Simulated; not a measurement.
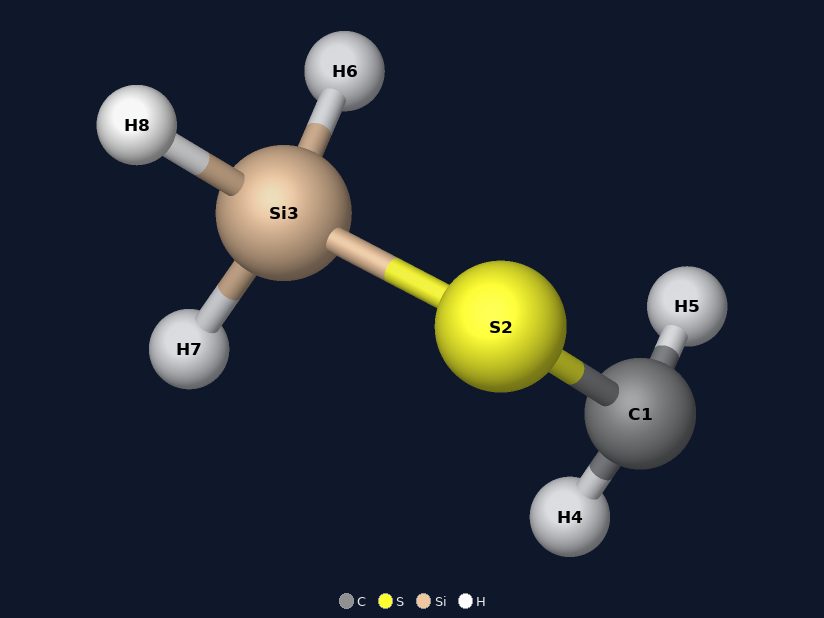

State: charge −1, singlet. The geometry was computed by an optimisation with PBE0-D4/def2-TZVPD. No frequency run is at hand to confirm it as a minimum.

Give the bond lengths.

```
  bond  length (Å)
 C1–S2       1.776
 C1–H4       1.096
 C1–H5       1.096
S2–Si3       2.122
Si3–H6       1.501
Si3–H7       1.501
Si3–H8       1.519
```

Timing: the PBE0-D4/def2-TZVPD run behind this (8 atoms in its input) took 32 s on 2 threads of Arm Neoverse V1. The host was shared, and the program was a development build.
